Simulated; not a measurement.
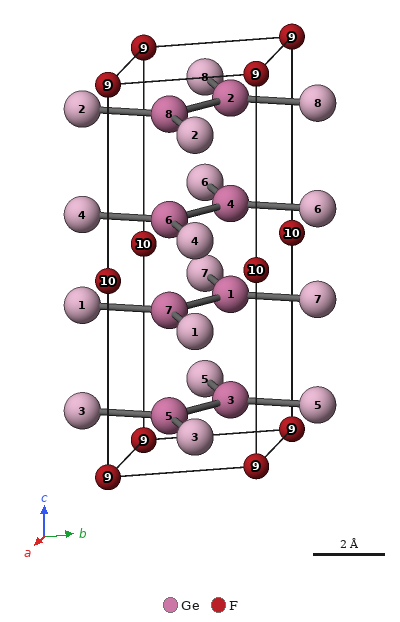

Fig. 1: The structure (ball-and-stick view of the cell of the calculation, seen slightly off an axis; neighbours outside the cell are drawn fainter; atoms are numbered from 1 in the order of the input).

**Single-point calculation of Ge$_{4}$F**

The run: single-point calculation of Ge$_{4}$F (P6/mmm, 10 atoms in the cell). Method and program: DFT PBE, scalar-relativistic, plane waves, PAW, no spin polarisation.

The structure was made by a generator, so it may or may not be a known phase. Figures and captions count atoms from 1; the log counts them from 0 in places.

## The input
```yaml
crystal:
  lattice:
    - [4.4052992701, 0.0, 0.0]
    - [-2.2026496351, 3.8151010791, 0.0]
    - [0.0, 0.0, 11.5294291131]
  atoms:
    - { symbol: Ge, position: [0.3333333333, 0.6666666667, 0.3843754275] }
    - { symbol: Ge, position: [0.3333333333, 0.6666666667, 0.8843754275] }
    - { symbol: Ge, position: [0.3333333333, 0.6666666667, 0.1156245725] }
    - { symbol: Ge, position: [0.3333333333, 0.6666666667, 0.6156245725] }
    - { symbol: Ge, position: [0.6666666667, 0.3333333333, 0.1156245725] }
    - { symbol: Ge, position: [0.6666666667, 0.3333333333, 0.6156245725] }
    - { symbol: Ge, position: [0.6666666667, 0.3333333333, 0.3843754275] }
    - { symbol: Ge, position: [0.6666666667, 0.3333333333, 0.8843754275] }
    - { symbol: F, position: [0.0, 0.0, 0.0] }
    - { symbol: F, position: [0.0, 1.0, 0.5] }
basis:
  ecutwfc: 420
kpoints:
  mp_grid: { grid: [6, 6, 2] }
hamiltonian:
  xc: pbe
scf:
  occupations: { method: gaussian, width: 0.2 }
  lower_state_search: "off"
output:
  forces: true
  stress: true
  eigenvalues: true
```

Run as:
```bash
dft run input.yaml --threads 1 --pin off --max-ram 2048MiB --backend cpu --events-out ev --progress --plain --runs-dir out
```

## What the program printed
```
Engine: dft, x86_64-unknown-linux-gnu
Pseudopotentials: kind: paw
Pseudopotential: Ge, paw, valence charge 14, recommended cutoff 420 eV (normal), Ge.paw
Pseudopotential: F, paw, valence charge 7, recommended cutoff 420 eV (normal), F.paw
Functional definition: PBE
  parameter kappa = 0.804
  parameter beta = 0.06672455060314922
  exchange = pbe_x(kappa = kappa, mu = beta*pi^2/3)
  correlation = pbe_c(beta = beta)
Crystal: 10 atoms, lattice volume = 193.771 Å³
Basis set: ecut = 420 eV, 3813 PW (Γ), exchange–correlation on 60×60×160 points (8 copies of the dense FFT grid, shifted against one another)
Bands: 76, of which v1, the nominal top of the filled ones, is band 63 counted from 1 (62 counted from 0)
Symmetry: 48 space group operations
Space group: P6/mmm (ITA 191), of the structure as read, at distance tolerance 5.8e-5 Å
k-points: 14 of 72
Non-local potential: Ge, projectors of the file, l = 0: 2, l = 1: 2, l = 2: 3, l = 3: 1
Non-local potential: F, projectors of the file, l = 0: 2, l = 1: 2, l = 2: 1
PAW form: soft (Blöchl's): semilocal exchange-correlation on the pseudo side does not see the compensation charge
PAW one-centre angular grid: Ge, 590 points (default); XC on 64 Gauss nodes
PAW one-centre angular grid: F, 110 points (default); XC on 64 Gauss nodes
Initial density: superposition of atomic densities (neutral atoms: chi_scale 0, normalization atom), corrected by the library's trained network
Initial wavefunctions: pseudopotential atomic-orbital guess
Functional: x = pbe(κ = 0.804, μ = 0.2195149727645171), c = pbe(β = 0.06672455060314922)
SCF iter   1: F=—  HF=-35972.961747 eV  |F-HF|=—  |Δ(HF+E_count)|=         —  Δρ=5.08e-3  dr2=6.05e-2  ethr=1.77e-3  ⟨swp⟩=5.2  Hψ=3641  notcnv=0  defer=2
preconditioner: auto → LDOS  [metal: Δε(μ)=0.156 eV  Ē_g=21.327 eV  σ=0.200 eV  W_gap=0.40  n_scr=50 (ndim 8)  ℏωp=29.9 eV  f_vac=0.073  D(μ)=3.08/eV (n_scr^D=12)  β→1.0]
SCF iter   2: F=—  HF=-35972.957978 eV  |F-HF|=—  |Δ(HF+E_count)|=   3.77e-3  Δρ=5.43e-3  dr2=3.95e-2  ethr=4.80e-5  ⟨swp⟩=2.0  Hψ=2115  notcnv=0  defer=2
SCF iter   3: F=—  HF=-35972.948436 eV  |F-HF|=—  |Δ(HF+E_count)|=   9.54e-3  Δρ=6.39e-4  dr2=5.78e-4  ethr=3.14e-5  ⟨swp⟩=3.0  Hψ=1981  notcnv=0  defer=2
SCF iter   4: F=—  HF=-35972.948508 eV  |F-HF|=—  |Δ(HF+E_count)|=   7.15e-5  Δρ=9.32e-5  dr2=8.61e-6  ethr=4.59e-7  ⟨swp⟩=2.1  Hψ=1391  notcnv=0  defer=2
SCF iter   5: F=—  HF=-35972.948387 eV  |F-HF|=—  |Δ(HF+E_count)|=   1.21e-4  Δρ=1.77e-5  dr2=3.78e-7  ethr=6.83e-9  ⟨swp⟩=2.0  Hψ=1316  notcnv=0  defer=2
SCF iter   6: F=-35972.948387 eV  HF=-35972.948387 eV  |F-HF|=8.39e-8  |Δ(HF+E_count)|=   8.67e-8  Δρ=6.79e-6  dr2=5.59e-8  ethr=7.94e-11  ⟨swp⟩=8.8  Hψ=4639  notcnv=0
SCF 1 converged in 6 iterations: F = -35972.948387 eV  dr2 = 5.59e-8
  greatest PAW one-centre occupation: 0.998 electrons in one spin orbital (limit 2), on the Ge atom at site 5 (counted from 0), in its partial waves of l = 2
```

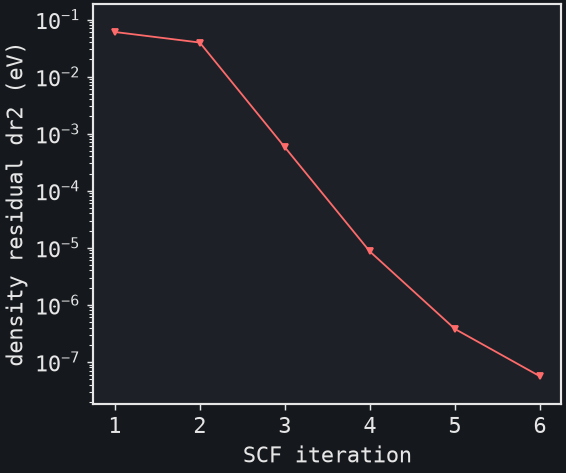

Fig. 2: Convergence of the self-consistent field: density residual dr2 against the SCF iteration. The residual falls at every step.

```
SCF converged after 6 iterations
Free energy (F): -35972.948387 eV
Harris-Foulkes:  -35972.948387 eV  (|F-HF|=8.39e-8)
Internal energy: -35972.886763 eV  (E = F + TS)
E sigma→0 (E₀):  -35972.917575 eV
Entropy (-TS):   -0.061624 eV (-6.162 meV/atom)
Fermi energy:    7.877055 eV
--- Per-component energies (eV) ---
  E_band       = -1230.144685
  E_kinetic    = 1292.886377
  E_local      = -20435.633601  (includes V_loc(G=0)·N_el)
  E_nonlocal   = 3479.634200
  E_hartree    = 8877.110039
  E_xc         = -760.629525
  E_vxc        = -716.126659  (∫ρ·V_xc dr)
  E_paw        = -16543.284793  (= ΣΔE_a)
  E_vpaw       = -2605.164615  (= ΣTr[D̂ρ^β])
  E_aug_tail   = 0.006841  (compensation charges beyond the density's cutoff)
  E_ewald      = -11882.976301
  E_smearing   = -0.061624  (= −TS)
  E_closure    = 0.000000  (closes the sum)
  Σ components = -35972.948387   (vs F -35972.948387, Δ=0.00e0)
--- Forces (eV/Å), atoms counted from 1 ---
  atom   1  Ge    -0.00000000    -0.00000000     0.04236000
  atom   2  Ge    -0.00000000    -0.00000000     0.04236000
  atom   3  Ge    -0.00000000    -0.00000000    -0.04236000
  atom   4  Ge    -0.00000000    -0.00000000    -0.04236000
  atom   5  Ge     0.00000000     0.00000000    -0.04236000
  atom   6  Ge     0.00000000     0.00000000    -0.04236000
  atom   7  Ge     0.00000000     0.00000000     0.04236000
  atom   8  Ge     0.00000000     0.00000000     0.04236000
  atom   9  F      0.00000000    -0.00000000     0.00000000
  atom  10  F     -0.00000000     0.00000000     0.00000000
  max |Σ_I F_I| component: 1.39e-17 eV/Å
--- Stress (GPa, compression-positive) ---
        0.676277       0.000000       0.000000
        0.000000       0.676277       0.000000
        0.000000       0.000000      -0.773195
  P = ⅓ Tr σ = 0.1931 GPa (1.931 kbar)
--- Band table (eV; the first three rows and the last of 14) ---
  k-point 0: bands = ["-16.6154", "-16.5860", "-16.5162", "-16.5162", "-16.5060", "-16.5047", "-16.5047", "-16.4792", "-16.4791", "-16.4791", "-16.4770", "-16.4769", "-16.4769", "-16.4746", "-16.4746", "-16.4728", "-16.4728", "-16.4658", "-16.4658", "-16.4537", "-16.4537", "-16.4460", "-16.4212", "-16.4212", "-16.4131", "-16.4131", "-16.3863", "-16.3863", "-16.3787", "-16.3787", "-16.3782", "-16.3782", "-16.3774", "-16.3774", "-16.3708", "-16.3708", "-16.3695", "-16.3695", "-16.3545", "-16.3210", "-13.7977", "-13.7968", "-3.7096", "-3.0127", "-2.5422", "-1.1514", "3.3877", "3.6443", "4.1786", "4.1786", "4.1925", "4.1925", "4.2270", "4.7224", "5.0547", "5.3501", "5.8172", "5.8172", "6.3942", "6.3942", "6.8465", "7.0937", "7.0937", "7.2867", "8.0767", "8.0767", "8.2539", "9.2202", "11.4338", "11.4338", "11.4689", "11.4689", "12.5450", "12.5450", "12.7581", "12.7581"]
  k-point 1: bands = ["-16.6026", "-16.6026", "-16.5111", "-16.5111", "-16.5111", "-16.5111", "-16.4896", "-16.4896", "-16.4785", "-16.4785", "-16.4785", "-16.4785", "-16.4733", "-16.4733", "-16.4733", "-16.4733", "-16.4648", "-16.4648", "-16.4590", "-16.4590", "-16.4590", "-16.4590", "-16.4176", "-16.4176", "-16.4176", "-16.4176", "-16.3820", "-16.3820", "-16.3820", "-16.3820", "-16.3778", "-16.3778", "-16.3778", "-16.3778", "-16.3702", "-16.3702", "-16.3702", "-16.3702", "-16.3356", "-16.3356", "-13.7973", "-13.7973", "-3.4872", "-3.4872", "-1.7645", "-1.7645", "3.8596", "3.8596", "4.1854", "4.1854", "4.1854", "4.1854", "4.2997", "4.2997", "5.2900", "5.2900", "6.0248", "6.0248", "6.0248", "6.0248", "6.1965", "6.1965", "7.6532", "7.6532", "7.6532", "7.6532", "10.8633", "10.8633", "10.9018", "10.9018", "11.4524", "11.4524", "11.4524", "11.4524", "12.6457", "12.6457"]
  k-point 2: bands = ["-16.6117", "-16.5832", "-16.5196", "-16.5190", "-16.5113", "-16.5097", "-16.5088", "-16.5082", "-16.4997", "-16.4982", "-16.4959", "-16.4944", "-16.4942", "-16.4930", "-16.4881", "-16.4742", "-16.4682", "-16.4626", "-16.4569", "-16.4554", "-16.4499", "-16.4348", "-16.4268", "-16.4189", "-16.4183", "-16.4109", "-16.3888", "-16.3830", "-16.3802", "-16.3747", "-16.3650", "-16.3628", "-16.3626", "-16.3559", "-16.3548", "-16.3535", "-16.3503", "-16.3495", "-16.3455", "-16.3192", "-13.7869", "-13.7861", "-3.5305", "-2.8556", "-2.2972", "-0.9048", "2.1385", "2.6985", "3.3503", "3.7682", "3.8450", "3.9276", "4.3596", "4.6008", "4.6907", "4.8866", "5.4030", "6.0699", "6.6246", "6.7221", "7.1413", "7.3192", "7.7318", "7.9251", "8.2404", "8.5254", "8.5770", "9.8058", "11.0873", "11.7805", "11.9659", "12.2470", "12.2807", "12.3290", "13.0091", "13.2708"]
  k-point 13: bands = ["-16.5750", "-16.5750", "-16.5678", "-16.5678", "-16.5678", "-16.5678", "-16.5646", "-16.5646", "-16.5273", "-16.5273", "-16.4952", "-16.4952", "-16.4952", "-16.4952", "-16.4697", "-16.4697", "-16.4652", "-16.4652", "-16.4652", "-16.4652", "-16.4200", "-16.4200", "-16.4200", "-16.4200", "-16.4051", "-16.4051", "-16.3921", "-16.3921", "-16.3921", "-16.3921", "-16.3698", "-16.3698", "-16.3374", "-16.3374", "-16.3374", "-16.3374", "-16.2772", "-16.2772", "-16.2744", "-16.2744", "-13.7491", "-13.7491", "-1.5432", "-1.5432", "-1.5432", "-1.5432", "0.6397", "0.6397", "0.6397", "0.6397", "3.5782", "3.5782", "4.4771", "4.4771", "4.7279", "4.7279", "4.7279", "4.7279", "6.9069", "6.9069", "7.0624", "7.0624", "7.0624", "7.0624", "11.3345", "11.3345", "11.3345", "11.3345", "12.9657", "12.9657", "13.0817", "13.0817", "13.0817", "13.0817", "13.3310", "13.3310"]
```

## Results in brief

```json
{"quantity": "outcome", "value": "converged"}
{"quantity": "space group (tolerance 0.01 Å)", "value": "P6/mmm (191)"}
{"quantity": "electrons treated", "value": "126"}
{"quantity": "free energy", "value": "−35972.9484 eV"}
{"quantity": "Fermi energy", "value": "7.877 eV"}
{"quantity": "gap on the k-point mesh", "value": "none (metallic)"}
{"quantity": "pressure", "value": "0.19 GPa"}
{"quantity": "largest force (length of the vector)", "value": "0.042 eV/Å"}
{"quantity": "hardware", "value": "1 thread of Intel Xeon @ 2.50GHz (Skylake/Cascade Lake), 192 GiB of memory available, shared host"}
{"quantity": "wall time", "value": "9.3 s"}
{"quantity": "peak memory", "value": "0.55 GiB"}
```
